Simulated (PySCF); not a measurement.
# C7H10N2Si (SMILES [H]/N=C\c1cccc(N[SiH3])c1): what the fields show

Input

```
{"job": {"kind": "nmr", "xc": "PBE0", "basis": "pcSseg-1"}, "charge": 0, "multiplicity": 1}
N     -2.100588    -2.666581    -0.720356
C     -2.402881    -1.474216    -0.450024
C     -1.532879    -0.308454    -0.258710
C     -2.109212     0.923170     0.055787
C     -1.304457     2.029945     0.248101
C      0.068607     1.926965     0.134028
C      0.667743     0.704038    -0.181582
N      2.036226     0.609571    -0.289016
Si     3.002683    -0.777253    -0.668691
C     -0.150285    -0.404310    -0.378650
H     -1.101711    -2.845479    -0.822510
H     -3.466871    -1.274843    -0.337509
H     -3.182029     1.005897     0.148347
H     -1.747039     2.984657     0.491405
H      0.691820     2.797455     0.288637
H      2.500479     1.487615    -0.112905
H      2.674932    -1.264891    -2.011434
H      2.775323    -1.835325     0.319272
H      4.364427    -0.257961    -0.597775
H      0.310564    -1.349319    -0.627496
```

Command:

```sh
OMP_NUM_THREADS=1 python probes_run.py task.json out
```

Geometry: GFN2-xTB.

Level of theory: PBE0/pcSseg-1, SCF density, gas phase, non-relativistic (PySCF 2.14.0).

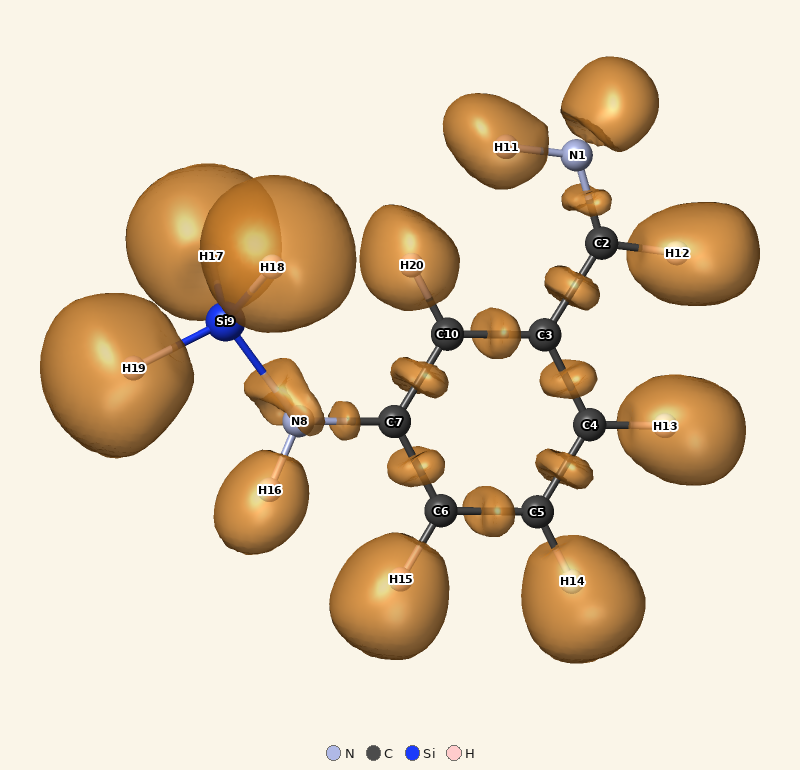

Figure 1. Isosurface of the ELF at 0.85 (orange), seen at a tilt. Core shells and regions of very low density are left out.

What do the ELF domains correspond to?

Answer. The ELF exceeds this value in seven regions between bonded C–C atoms (shared pairs), two regions between bonded C–N atoms (shared pairs), one region between bonded N–Si atoms (shared pairs), ten regions around hydrogen nuclei and one lobe on N, pointing away from the bonds (lone pairs). Along the contacts the grid gives the following. C–N (1.26 Å): the ELF peaks at about 0.90 between the atoms (a multiple bond). C–C (1.38 Å): the ELF peaks at about 0.95 between the atoms: localised, covalent bonding.

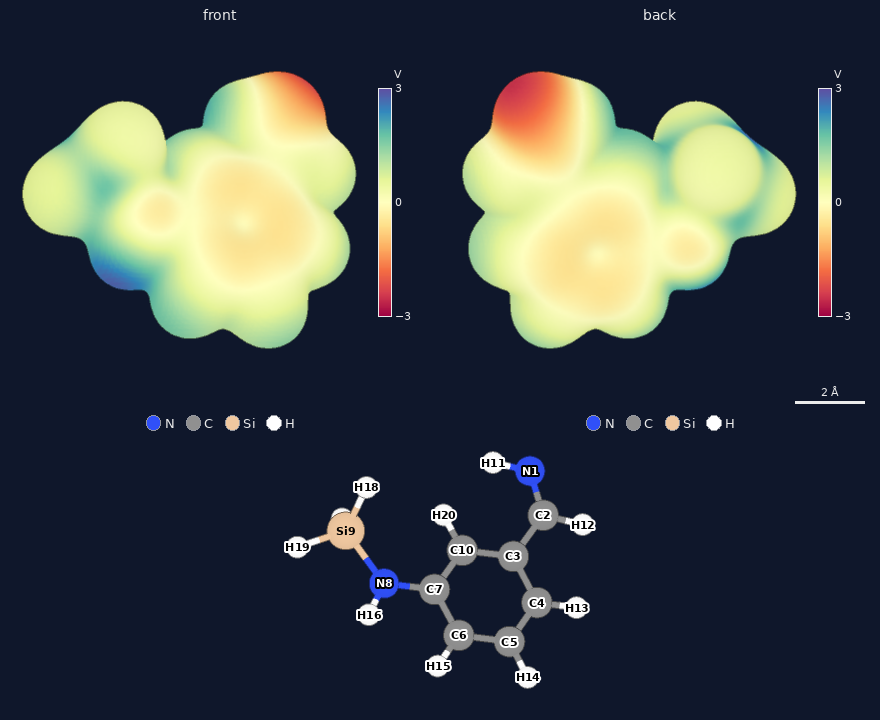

Figure 2. The electrostatic potential painted on the density surface at 0.004 e/bohr³, seen from the front and from behind; red is negative and blue positive. The bare structure is drawn below in the same view.

Which sites attract a positive test charge, and which a negative one?

Answer. A positive charge is drawn to the negative regions and a negative charge to the positive ones. The most negative region (about −2.4 V) lies over N1, the most positive (about +2.7 V) over Si9 and H16. N1 is a likely acceptor of a hydrogen bond.

How polar is the molecule by this calculation?

Answer. Its dipole moment is 4.04 D.

Time and hardware: the PBE0/pcSseg-1 NMR shielding run behind this (20 atoms in its input) needed 75 s (wall time) on one thread of Arm Neoverse V1, with a peak memory of 0.97 GiB. The host was shared with other jobs.
